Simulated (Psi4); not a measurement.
# C2H4I2 (1,2-diiodoethane): MP2/def2-SVP (core potential)

What is the energy change on altering one bond length of C2H4I2 (1,2-diiodoethane) at MP2/def2-SVP (core potential)? 

The calculation is run with Psi4 1.11.

5 further runs of the same task are left out: 2 that didn't finish, 3 set aside as unsound or not needed. Runs told in other sessions of the task aren't counted.

## Step 1: Starting point

The species is C2H4I2 (8 atoms), meant as a singlet with charge 0. SMILES: `ICCI`. The shape is that of a PBE0-D4/def2-TZVP optimisation. This is one conformer, not always the lowest.

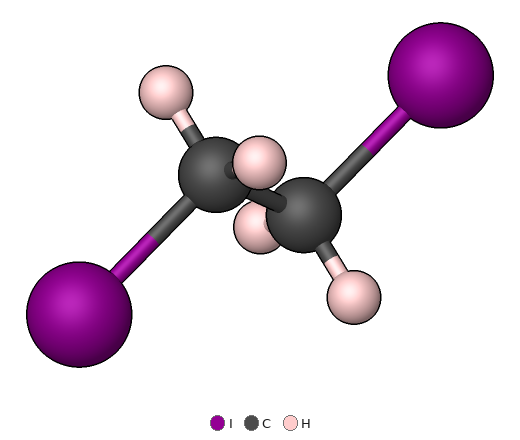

The structure, seen from a chosen angle (iodine purple, carbon dark grey, hydrogen pink).

## Step 2: The energy at MP2/def2-SVP (core potential)

File job.inp:

```
memory 2200 mb

molecule m {
  I     -1.435820     1.715660    -1.122080
  C      0.245030     0.554940    -0.437170
  C     -0.245030    -0.554990     0.437100
  I      1.435860    -1.715340     1.122510
  H      0.739580     0.197190    -1.336260
  H      0.888660     1.254410     0.089510
  H     -0.739830    -0.197230     1.336040
  H     -0.888440    -1.254620    -0.089660
  symmetry c1
}

set globals {
  puream true
  e_convergence 1e-09
  d_convergence 1e-08
  scf_type pk
  num_frozen_docc 10
  mp2_type conv
}

E, wfn = energy("mp2/def2-SVP", return_wfn=True)
```

Run with:

```console
$ psi4 job.inp job.out -n 1
```

job.out:

```text
[...]
    !!!  WARNING: ECP capability is in beta. Please check occupations closely.  !!!
[...]
  Running in c1 symmetry.
[...]
  Nuclear repulsion =  260.779775063449677
[...]
  Multiplicity = 1
[...]
  Nalpha       = 33
  Nbeta        = 33
[...]
    Number of basis functions: 100
[...]
   @RHF iter   1:  -671.12221989124839   -6.78440e+00   5.10495e-03 DIIS/ADIIS
[...]
   @RHF iter  11:  -671.30573641232240   -4.09273e-11   8.57424e-09 DIIS
[...]
    Orbital Energies [Eh]
    ---------------------
    Doubly Occupied:
       1A    -11.309930     2A    -11.309306     3A     -7.735781
       4A     -7.735780     5A     -5.592241     6A     -5.592240
       7A     -5.580176     8A     -5.580175     9A     -5.579894
      10A     -5.579893    11A     -2.287702    12A     -2.287686
      13A     -2.282491    14A     -2.282489    15A     -2.282203
      16A     -2.282192    17A     -2.269803    18A     -2.269802
      19A     -2.269799    20A     -2.269798    21A     -1.089371
      22A     -0.941185    23A     -0.855413    24A     -0.823273
      25A     -0.682169    26A     -0.601811    27A     -0.564103
      28A     -0.532636    29A     -0.428794    30A     -0.373718
      31A     -0.371961    32A     -0.368135    33A     -0.366794
[...]
  @RHF Final Energy:  -671.30573641232240
   => Energetics <=
    Nuclear Repulsion Energy =            260.7797750634496765
    One-Electron Energy =               -1659.4135417531526855
    Two-Electron Energy =                 727.3280302773805488
    Total Energy =                       -671.3057364123224033
[...]
 Multipole Moments:
 ------------------------------------------------------------------------------------
     Multipole            Electronic (a.u.)      Nuclear  (a.u.)        Total (a.u.)
 ------------------------------------------------------------------------------------
 L = 1.  Multiply by 2.5417464519 to convert [e a0] to [Debye]
 Dipole X            :          0.0003955           -0.0003999           -0.0000044
 Dipole Y            :          0.0034011           -0.0035153           -0.0001142
 Dipole Z            :          0.0046477           -0.0047898           -0.0001422
 Magnitude           :                                                    0.0001824
[...]
	SCS-MP2 Total Energy (a.u.)        :  -671.81618217263099
	SOS-MP2 Total Energy (a.u.)        :  -671.76931349550250
	SCSN-MP2 Total Energy (a.u.)       :  -671.55320302756036
[...]
	SOS-PI-MP2 Total Energy (a.u.)     :  -671.84657634269922
[...]
	MP2 Total Energy (a.u.)            :  -671.83265667969101
[...]
```

Run time: 4.8 s. Hardware: 1 thread of AMD EPYC 9R45 (Zen 5), shared host; peak memory 0.62 GiB.

## Step 3: The distorted shape

File calc.py:

```python
import psi4

psi4.set_memory(2200000000)
psi4.set_num_threads(1)
psi4.core.set_output_file('output.dat', False)

geom = psi4.geometry("""
0 1
I     -1.043758     2.603635    -1.821520
C      0.637092     1.442915    -1.136610
C     -0.245030    -0.554990     0.437100
I      1.435860    -1.715340     1.122510
H      1.131642     1.085165    -2.035700
H      1.280722     2.142385    -0.609930
H     -0.739830    -0.197230     1.336040
H     -0.888440    -1.254620    -0.089660
symmetry c1
""")

options = {'basis': 'def2-SVP', 'puream': True, 'e_convergence': 1e-09, 'd_convergence': 1e-08, 'scf_type': 'pk', 'num_frozen_docc': 10, 'mp2_type': 'conv'}
psi4.set_options(options)

result, w = psi4.energy('mp2', molecule=geom, return_wfn=True)
print('E =', round(result, 9))
```

Run with:

```console
$ python calc.py
```

output.dat:

```text
[...]
    !!!  WARNING: ECP capability is in beta. Please check occupations closely.  !!!
[...]
  Running in c1 symmetry.
[...]
  Nuclear repulsion =  227.077701874129303
[...]
  Multiplicity = 1
[...]
  Nalpha       = 33
  Nbeta        = 33
[...]
    Number of basis functions: 100
[...]
   @RHF iter   1:  -670.93822665923926   -7.57354e+00   4.88382e-03 DIIS/ADIIS
[...]
   @RHF iter  13:  -671.12063400200736   -5.57066e-12   3.39226e-09 DIIS
[...]
    Orbital Energies [Eh]
    ---------------------
    Doubly Occupied:
       1A    -11.348376     2A    -11.348354     3A     -7.738012
       4A     -7.738010     5A     -5.594578     6A     -5.594576
       7A     -5.582493     8A     -5.582492     9A     -5.581813
      10A     -5.581811    11A     -2.290011    12A     -2.290009
      13A     -2.284947    14A     -2.284945    15A     -2.284217
      16A     -2.284214    17A     -2.271773    18A     -2.271771
      19A     -2.271762    20A     -2.271760    21A     -0.983983
      22A     -0.970050    23A     -0.832650    24A     -0.827795
      25A     -0.623418    26A     -0.613637    27A     -0.486146
      28A     -0.485355    29A     -0.420491    30A     -0.382463
      31A     -0.369403    32A     -0.368173    33A     -0.309353
[...]
  @RHF Final Energy:  -671.12063400200736
   => Energetics <=
    Nuclear Repulsion Energy =            227.0777018741293034
    One-Electron Energy =               -1592.0589798171090479
    Two-Electron Energy =                 693.8606439409722952
    Total Energy =                       -671.1206340020073640
[...]
 Multipole Moments:
 ------------------------------------------------------------------------------------
     Multipole            Electronic (a.u.)      Nuclear  (a.u.)        Total (a.u.)
 ------------------------------------------------------------------------------------
 L = 1.  Multiply by 2.5417464519 to convert [e a0] to [Debye]
 Dipole X            :          0.0003987           -0.0003999           -0.0000012
 Dipole Y            :          0.0033998           -0.0035153           -0.0001155
 Dipole Z            :          0.0046892           -0.0047898           -0.0001007
 Magnitude           :                                                    0.0001532
[...]
	SCS-MP2 Total Energy (a.u.)        :  -671.66090037980200
	SOS-MP2 Total Energy (a.u.)        :  -671.61377619175880
	SCSN-MP2 Total Energy (a.u.)       :  -671.36944971487537
[...]
	SOS-PI-MP2 Total Energy (a.u.)     :  -671.69596655671739
[...]
	MP2 Total Energy (a.u.)            :  -671.67295839092981
[...]
```

Standard output:

```text
E = -671.672958391
```

Run time: 4.5 s. Hardware: 1 thread of AMD EPYC 9R45 (Zen 5), shared host; peak memory 0.62 GiB.

## Step 4: Summary of results

Level: MP2/def2-SVP (core potential), 10 core orbitals frozen.

```
                                                         quantity          value
                                        first shape: total energy  -671.83266 Eh
                 first shape: HOMO energy (Hartree–Fock orbitals)       -9.98 eV
                 first shape: LUMO energy (Hartree–Fock orbitals)        2.27 eV
               first shape: HOMO–LUMO gap (Hartree–Fock orbitals)       12.25 eV
        first shape: correlation energy (10 core orbitals frozen)     -526.9 mEh
                                    distorted shape: total energy  -671.67296 Eh
             distorted shape: HOMO energy (Hartree–Fock orbitals)       -8.42 eV
             distorted shape: LUMO energy (Hartree–Fock orbitals)        0.02 eV
           distorted shape: HOMO–LUMO gap (Hartree–Fock orbitals)        8.43 eV
    distorted shape: correlation energy (10 core orbitals frozen)     -552.3 mEh
energy change with the C2–C3 bond stretched from 1.495 to 2.692 Å       4.346 eV
```

In words: One bond (distorted shape) is far stretched, which a spin-restricted single reference describes badly; perturbation theory on it can break down and give far too much correlation. With the C2–C3 bond stretched from 1.495 to 2.692 Å the energy rises by 4.35 eV (419 kJ/mol). The first shape isn't relaxed at this level, so the change isn't measured from a minimum. A restricted reference can't describe the breaking bond well at this length.
